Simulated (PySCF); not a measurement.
# C4H7Al: core binding energies at several levels of theory, part 3 of 3

PySCF 2.14.0. Atoms count from 0. The steps go on from the part before.

### Step 9. X-ray photoelectron lines: SCAN, X2C

What the job is given:

```
{"job": {"kind": "xps", "basis": "def2-TZVP"}, "charge": 0, "multiplicity": 1}
Al     2.048073    -0.581771    -0.804187
C      0.444294    -0.448413     0.300076
C     -0.899362    -0.241356    -0.355873
C     -1.628805     0.354347     0.804385
C     -0.291508     0.867872     0.381567
H      3.255305    -1.523057    -0.371858
H      2.127464     0.274397    -2.146524
H      0.422942    -1.051940     1.225248
H     -1.192528    -0.304855    -1.403273
H     -2.500941     0.980433     0.579629
H     -1.709401    -0.222943     1.737995
H     -0.003110     1.860893     0.038649
```

Level: delta-SCF UKS SCAN, def2-TZVP on the ionised atom, pcseg-1 elsewhere, spin-free X2C.

What it wrote:

```text
ground state, core basis on atom 0 (Al), 128 functions
  cycle   1  E = -399.25714552  |g| = 4.45e-01
  cycle   2  E = -399.18230113  |g| = 6.82e-01
  cycle   3  E = -399.31585803  |g| = 5.41e-02
  cycle   4  E = -399.31667037  |g| = 2.45e-02
  cycle   5  E = -399.31681405  |g| = 7.72e-03
  cycle   6  E = -399.31682990  |g| = 1.15e-03
  cycle   7  E = -399.31683056  |g| = 5.67e-04
  cycle   8  E = -399.31683053  |g| = 2.42e-04
  E(ground) = -399.31983156 Eh
hole in Al 1s of atom 0
  cycle   1  E = -340.72099739  |g| = 2.89e+00
  cycle   2  E = -339.98736641  |g| = 1.93e+00
  cycle   3  E = -340.92568529  |g| = 1.02e+00
  cycle   4  E = -341.59288301  |g| = 2.00e-01
  cycle   5  E = -341.61821856  |g| = 1.30e-01
  cycle   6  E = -341.62738439  |g| = 5.79e-02
  cycle   7  E = -341.62917173  |g| = 1.13e-02
  cycle   8  E = -341.62923383  |g| = 4.83e-03
  cycle   9  E = -341.62924662  |g| = 1.52e-03
  cycle  10  E = -341.62924758  |g| = 3.31e-04
  E(ion) = -341.63653231 Eh   <S^2> = 0.7519   hole on atom = 1.000   binding energy = 1569.643 eV
hole in Al 2p of atom 0
  cycle   1  E = -396.06544268  |g| = 1.04e+00
  cycle   2  E = -395.09652276  |g| = 1.23e+00
  cycle   3  E = -396.02918791  |g| = 6.71e-01
  cycle   4  E = -396.30407111  |g| = 1.50e-01
  cycle   5  E = -396.32874892  |g| = 6.11e-02
  cycle   6  E = -396.33009411  |g| = 3.51e-02
  cycle   7  E = -396.33071455  |g| = 9.50e-03
  cycle   8  E = -396.33076444  |g| = 3.73e-03
  cycle   9  E = -396.33077187  |g| = 1.14e-03
  cycle  10  E = -396.33077312  |g| = 2.89e-04
  E(ion) = -396.34124884 Eh   <S^2> = 0.7534   hole on atom = 1.004   binding energy = 81.051 eV
  2p3/2 = 80.537 eV   2p1/2 = 81.141 eV
ground state, core basis on atom 1 (C), 126 functions
  cycle   1  E = -399.29817873  |g| = 1.81e-02
  cycle   2  E = -399.29814794  |g| = 2.08e-02
  cycle   3  E = -399.29825290  |g| = 4.38e-03
  cycle   4  E = -399.29825831  |g| = 9.79e-04
  cycle   5  E = -399.29825908  |g| = 5.32e-04
  cycle   6  E = -399.29825857  |g| = 7.78e-05
  E(ground) = -399.33737899 Eh
hole in C 1s of atom 1
  cycle   1  E = -388.05521684  |g| = 1.48e+00
  cycle   2  E = -387.17431942  |g| = 1.83e+00
  cycle   3  E = -388.53181969  |g| = 4.41e-01
  cycle   4  E = -388.61166737  |g| = 1.49e-01
  cycle   5  E = -388.62250818  |g| = 5.15e-02
  cycle   6  E = -388.62388025  |g| = 5.33e-03
  cycle   7  E = -388.62390052  |g| = 2.27e-03
  cycle   8  E = -388.62390617  |g| = 1.39e-03
  cycle   9  E = -388.62390829  |g| = 7.89e-04
  cycle  10  E = -388.62390828  |g| = 2.76e-04
  E(ion) = -388.66190523 Eh   <S^2> = 0.7690   hole on atom = 1.000   binding energy = 290.494 eV
ground state, core basis on atom 2 (C), 126 functions
  cycle   1  E = -399.29800692  |g| = 1.61e-02
  cycle   2  E = -399.29796154  |g| = 2.04e-02
  cycle   3  E = -399.29806334  |g| = 4.09e-03
  cycle   4  E = -399.29806836  |g| = 1.66e-03
  cycle   5  E = -399.29806863  |g| = 5.65e-04
  cycle   6  E = -399.29806751  |g| = 8.72e-05
  E(ground) = -399.33734774 Eh
hole in C 1s of atom 2
  cycle   1  E = -388.03680904  |g| = 1.48e+00
  cycle   2  E = -387.07232060  |g| = 1.90e+00
  cycle   3  E = -388.50215823  |g| = 4.64e-01
  cycle   4  E = -388.58729357  |g| = 1.63e-01
  cycle   5  E = -388.59898019  |g| = 7.03e-02
  cycle   6  E = -388.60149430  |g| = 1.12e-02
  cycle   7  E = -388.60156957  |g| = 5.94e-03
  cycle   8  E = -388.60159643  |g| = 2.82e-03
  cycle   9  E = -388.60160437  |g| = 9.38e-04
  cycle  10  E = -388.60160509  |g| = 6.81e-04
  cycle  11  E = -388.60160541  |g| = 1.88e-04
  E(ion) = -388.63943680 Eh   <S^2> = 0.7743   hole on atom = 1.000   binding energy = 291.105 eV
ground state, core basis on atom 3 (C), 126 functions
  cycle   1  E = -399.29689758  |g| = 2.09e-02
  cycle   2  E = -399.29675741  |g| = 3.08e-02
  cycle   3  E = -399.29700115  |g| = 3.44e-03
  cycle   4  E = -399.29700322  |g| = 2.24e-03
  cycle   5  E = -399.29700357  |g| = 4.32e-04
  E(ground) = -399.33612326 Eh
hole in C 1s of atom 3
  cycle   1  E = -388.04056007  |g| = 1.47e+00
  cycle   2  E = -387.24754341  |g| = 1.78e+00
  cycle   3  E = -388.51181528  |g| = 4.23e-01
  cycle   4  E = -388.57729363  |g| = 1.75e-01
  cycle   5  E = -388.59361875  |g| = 5.23e-02
  cycle   6  E = -388.59502454  |g| = 7.71e-03
  cycle   7  E = -388.59506071  |g| = 4.00e-03
  cycle   8  E = -388.59507327  |g| = 2.22e-03
  cycle   9  E = -388.59507587  |g| = 7.30e-04
  cycle  10  E = -388.59507844  |g| = 3.58e-04
  E(ion) = -388.63276942 Eh   <S^2> = 0.7689   hole on atom = 1.000   binding energy = 291.253 eV
```

Wall time 21 s (1 thread of Arm Neoverse V2, shared host); peak memory 0.56 GiB.

The holes in one table. −ε is the ground-state orbital energy:

```
       hole  stands for                 environment  ΔSCF (eV; 2p as the shell's mean)  −ε (eV)   ⟨S²⟩
Al1s on Al0         Al0  aluminium bonded to C, 2 H                            1569.64   1518.7  0.752
Al2p on Al0         Al0  aluminium bonded to C, 2 H                              80.74     70.7  0.753
  C1s on C1          C1  three-membered-ring carbon                             290.49    273.6  0.769
  C1s on C2      C2, C4  three-membered-ring carbon                             291.10    274.1  0.774
  C1s on C3          C3  three-membered-ring carbon                             291.25    273.9  0.769
```

Each hole run stands for the others of its class of like atoms.

With the spin-orbit splitting: Al0 2p3/2 80.54, 2p1/2 81.14 eV. The table gives each 2p level as the mean over the whole 2p shell (two parts 2p3/2, one part 2p1/2), which differs a little from the single hole in the log.

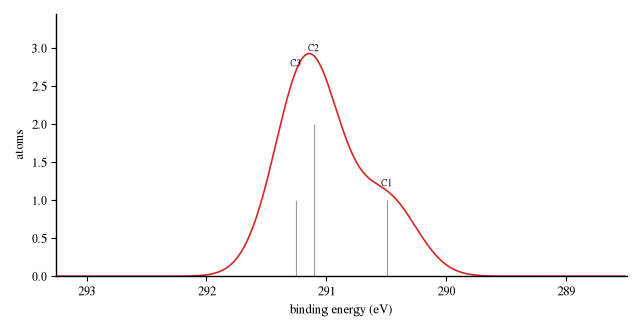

The C1s photoelectron lines, weighted by the number of atoms. Lines are broadened to a width of 0.60 eV (Gaussian).

### Step 10. Core-electron binding energies: SCAN, non-relativistic

Settings changed since step 9:

```diff
@@ -1,2 +1,2 @@
-{"job": {"kind": "xps", "basis": "def2-TZVP"}, "charge": 0, "multiplicity": 1}
+{"job": {"kind": "xps", "x2c": false}, "charge": 0, "multiplicity": 1}
 Al     2.048073    -0.581771    -0.804187
```

Method: delta-SCF UKS SCAN, pcX-2 on the ionised atom, pcseg-1 elsewhere, non-relativistic.

What it wrote:

```text
ground state, core basis on atom 0 (Al), 151 functions
  cycle   1  E = -398.80781322  |g| = 5.03e-01
  cycle   2  E = -398.73408387  |g| = 6.82e-01
  cycle   3  E = -398.86511399  |g| = 8.64e-02
  cycle   4  E = -398.86704256  |g| = 3.49e-02
  cycle   5  E = -398.86732283  |g| = 1.12e-02
  cycle   6  E = -398.86735756  |g| = 1.53e-03
  cycle   7  E = -398.86735695  |g| = 6.80e-04
  cycle   8  E = -398.86735942  |g| = 3.60e-04
  E(ground) = -398.87073044 Eh
hole in Al 1s of atom 0
  cycle   1  E = -340.40839154  |g| = 3.95e+00
  cycle   2  E = -339.62358705  |g| = 2.24e+00
  cycle   3  E = -337.81824502  |g| = 1.77e+00
  cycle   4  E = -341.28618114  |g| = 4.29e-01
  cycle   5  E = -341.38556664  |g| = 1.45e-01
  cycle   6  E = -341.40051289  |g| = 3.11e-02
  cycle   7  E = -341.40101767  |g| = 1.49e-02
  cycle   8  E = -341.40112359  |g| = 4.58e-03
  cycle   9  E = -341.40113519  |g| = 1.12e-03
  cycle  10  E = -341.40113555  |g| = 5.12e-04
  cycle  11  E = -341.40113397  |g| = 2.01e-04
  E(ion) = -341.40733016 Eh   <S^2> = 0.7522   hole on atom = 1.000   binding energy = 1563.659 eV
hole in Al 2p of atom 0
  cycle   1  E = -395.61862497  |g| = 1.06e+00
  cycle   2  E = -394.62012154  |g| = 1.31e+00
  cycle   3  E = -395.60818641  |g| = 6.54e-01
  cycle   4  E = -395.87025328  |g| = 1.35e-01
  cycle   5  E = -395.88873459  |g| = 6.41e-02
  cycle   6  E = -395.89043286  |g| = 3.51e-02
  cycle   7  E = -395.89104258  |g| = 9.77e-03
  cycle   8  E = -395.89109068  |g| = 4.15e-03
  cycle   9  E = -395.89110056  |g| = 1.25e-03
  cycle  10  E = -395.89110175  |g| = 2.74e-04
  E(ion) = -395.90145239 Eh   <S^2> = 0.7536   hole on atom = 1.003   binding energy = 80.798 eV
  2p3/2 = 80.296 eV   2p1/2 = 80.891 eV
ground state, core basis on atom 1 (C), 140 functions
  cycle   1  E = -398.83941446  |g| = 4.17e-02
  cycle   2  E = -398.83939243  |g| = 2.04e-02
  cycle   3  E = -398.83941593  |g| = 1.76e-02
  cycle   4  E = -398.83949465  |g| = 2.01e-03
  cycle   5  E = -398.83949590  |g| = 6.20e-04
  cycle   6  E = -398.83949432  |g| = 8.51e-05
  E(ground) = -398.87823136 Eh
hole in C 1s of atom 1
  cycle   1  E = -387.59953411  |g| = 1.51e+00
  cycle   2  E = -386.66310342  |g| = 2.00e+00
  cycle   3  E = -388.12225436  |g| = 3.76e-01
  cycle   4  E = -388.17215064  |g| = 1.58e-01
  cycle   5  E = -388.18381076  |g| = 5.10e-02
  cycle   6  E = -388.18507482  |g| = 5.98e-03
  cycle   7  E = -388.18510047  |g| = 2.59e-03
  cycle   8  E = -388.18510513  |g| = 1.63e-03
  cycle   9  E = -388.18510688  |g| = 1.01e-03
  cycle  10  E = -388.18510847  |g| = 3.09e-04
  E(ion) = -388.22303949 Eh   <S^2> = 0.7707   hole on atom = 1.000   binding energy = 289.943 eV
ground state, core basis on atom 2 (C), 140 functions
  cycle   1  E = -398.83927850  |g| = 4.03e-02
  cycle   2  E = -398.83923854  |g| = 1.98e-02
  cycle   3  E = -398.83923460  |g| = 1.97e-02
  cycle   4  E = -398.83933116  |g| = 2.47e-03
  cycle   5  E = -398.83933247  |g| = 6.90e-04
  cycle   6  E = -398.83933350  |g| = 7.57e-05
  E(ground) = -398.87819459 Eh
hole in C 1s of atom 2
  cycle   1  E = -387.57978110  |g| = 1.52e+00
  cycle   2  E = -386.55986276  |g| = 2.07e+00
  cycle   3  E = -388.09255355  |g| = 3.97e-01
  cycle   4  E = -388.14678678  |g| = 1.71e-01
  cycle   5  E = -388.15896671  |g| = 6.75e-02
  cycle   6  E = -388.16120493  |g| = 1.14e-02
  cycle   7  E = -388.16126762  |g| = 7.36e-03
  cycle   8  E = -388.16130159  |g| = 2.61e-03
  cycle   9  E = -388.16130989  |g| = 1.21e-03
  cycle  10  E = -388.16131123  |g| = 6.20e-04
  cycle  11  E = -388.16131160  |g| = 2.44e-04
  E(ion) = -388.19922415 Eh   <S^2> = 0.7755   hole on atom = 1.000   binding energy = 290.590 eV
ground state, core basis on atom 3 (C), 140 functions
  cycle   1  E = -398.83807831  |g| = 4.08e-02
  cycle   2  E = -398.83798563  |g| = 2.61e-02
  cycle   3  E = -398.83805967  |g| = 1.93e-02
  cycle   4  E = -398.83815452  |g| = 3.13e-03
  cycle   5  E = -398.83815622  |g| = 4.80e-04
  E(ground) = -398.87686546 Eh
hole in C 1s of atom 3
  cycle   1  E = -387.58343013  |g| = 1.51e+00
  cycle   2  E = -386.03874680  |g| = 2.14e+00
  cycle   3  E = -388.03008512  |g| = 4.73e-01
  cycle   4  E = -388.12421037  |g| = 2.41e-01
  cycle   5  E = -388.15059577  |g| = 8.59e-02
  cycle   6  E = -388.15391983  |g| = 1.33e-02
  cycle   7  E = -388.15400955  |g| = 8.64e-03
  cycle   8  E = -388.15405326  |g| = 3.71e-03
  cycle   9  E = -388.15406321  |g| = 1.60e-03
  cycle  10  E = -388.15406591  |g| = 5.88e-04
  cycle  11  E = -388.15406604  |g| = 4.18e-04
  E(ion) = -388.19172552 Eh   <S^2> = 0.7705   hole on atom = 1.000   binding energy = 290.757 eV
```

Run time: 21 s. Hardware: 1 thread of Arm Neoverse V2, shared host; peak memory 0.56 GiB.

The holes in one table. −ε is the ground-state orbital energy:

```
       hole  stands for                 environment  ΔSCF (eV; 2p as the shell's mean)  −ε (eV)   ⟨S²⟩
Al1s on Al0         Al0  aluminium bonded to C, 2 H                            1563.66   1515.0  0.752
Al2p on Al0         Al0  aluminium bonded to C, 2 H                              80.49     70.6  0.754
  C1s on C1          C1  three-membered-ring carbon                             289.94    273.5  0.771
  C1s on C2      C2, C4  three-membered-ring carbon                             290.59    274.1  0.776
  C1s on C3          C3  three-membered-ring carbon                             290.76    273.9  0.770
```

Each hole run stands for the others of its class of like atoms.

With the spin-orbit splitting: Al0 2p3/2 80.30, 2p1/2 80.89 eV. The table gives each 2p level as the mean over the whole 2p shell (two parts 2p3/2, one part 2p1/2), which differs a little from the single hole in the log.

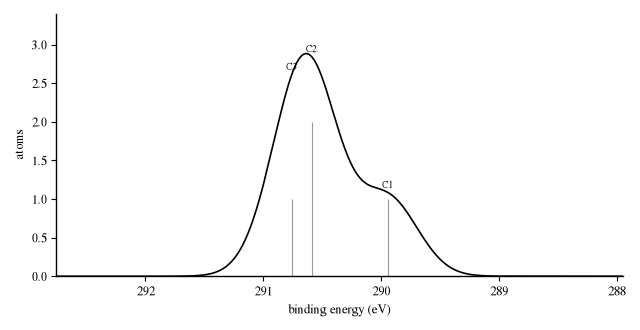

The C1s photoelectron lines, weighted by the number of atoms. Lines are broadened to a width of 0.60 eV (Gaussian).

### Step 11. What came out

What follows sums up all 3 parts.

| quantity | value |
| --- | --- |
| point group | Cs |
| rotational constants (main isotopes) | 15.11, 2.21, 2.21 GHz |
| C1s binding energies, SCAN/pcX-2 | C3 290.86, C2 290.69, C1 290.05 eV |
| Al1s binding energies, SCAN/pcX-2 | Al0 1566.81 eV |
| Al2p binding energies, SCAN/pcX-2 | Al0 80.45 eV |
| C1s binding energies, B3LYP/pcX-2 | C3 290.96, C2 290.77, C1 290.12 eV |
| Al1s binding energies, B3LYP/pcX-2 | Al0 1565.75 eV |
| Al2p binding energies, B3LYP/pcX-2 | Al0 80.61 eV |
| C1s binding energies, PBE0/pcX-2 | C3 290.44, C2 290.28, C1 289.65 eV |
| Al1s binding energies, PBE0/pcX-2 | Al0 1564.92 eV |
| Al2p binding energies, PBE0/pcX-2 | Al0 80.32 eV |
| C1s binding energies, PBE/pcX-2 | C3 290.07, C2 289.96, C1 289.31 eV |
| Al1s binding energies, PBE/pcX-2 | Al0 1563.94 eV |
| Al2p binding energies, PBE/pcX-2 | Al0 80.06 eV |
| C1s binding energies, HF/pcX-2 | C3 290.69, C2 290.30, C1 289.75 eV |
| Al1s binding energies, HF/pcX-2 | Al0 1567.33 eV |
| Al2p binding energies, HF/pcX-2 | Al0 79.74 eV |
| C1s binding energies, SCAN/pcX-1 | C3 290.88, C2 290.69, C1 290.05 eV |
| Al1s binding energies, SCAN/pcX-1 | Al0 1566.85 eV |
| Al2p binding energies, SCAN/pcX-1 | Al0 80.53 eV |
| C1s binding energies, SCAN/def2-TZVP | C3 291.25, C2 291.10, C1 290.49 eV |
| Al1s binding energies, SCAN/def2-TZVP | Al0 1569.64 eV |
| Al2p binding energies, SCAN/def2-TZVP | Al0 80.74 eV |
| C1s binding energies, SCAN/pcX-2, non-relativistic | C3 290.76, C2 290.59, C1 289.94 eV |
| Al1s binding energies, SCAN/pcX-2, non-relativistic | Al0 1563.66 eV |
| Al2p binding energies, SCAN/pcX-2, non-relativistic | Al0 80.49 eV |

In words: Single values in the summary come from the first sound run of each kind (SCAN/pcX-2), which need not be the best level. The start of the PBE0/def2-SVP relaxation was shaken at random by about 0.01 Å, so part of the energy gained, and of the first lengths quoted, undoes that. At PBE0/pcX-2: C3 (three-membered-ring carbon) binds its C1s electron 0.78 eV more tightly than C1 (three-membered-ring carbon). At PBE/pcX-2: C3 (three-membered-ring carbon) binds its C1s electron 0.76 eV more tightly than C1 (three-membered-ring carbon). At HF/pcX-2: C3 (three-membered-ring carbon) binds its C1s electron 0.94 eV more tightly than C1 (three-membered-ring carbon). At SCAN/pcX-1: C3 (three-membered-ring carbon) binds its C1s electron 0.82 eV more tightly than C1 (three-membered-ring carbon). At SCAN/def2-TZVP: The C1s levels kept as sound span 0.76 eV, from C1 (three-membered-ring carbon) up to C3 (three-membered-ring carbon). At SCAN/pcX-2, non-relativistic: C3 (three-membered-ring carbon) binds its C1s electron 0.81 eV more tightly than C1 (three-membered-ring carbon).
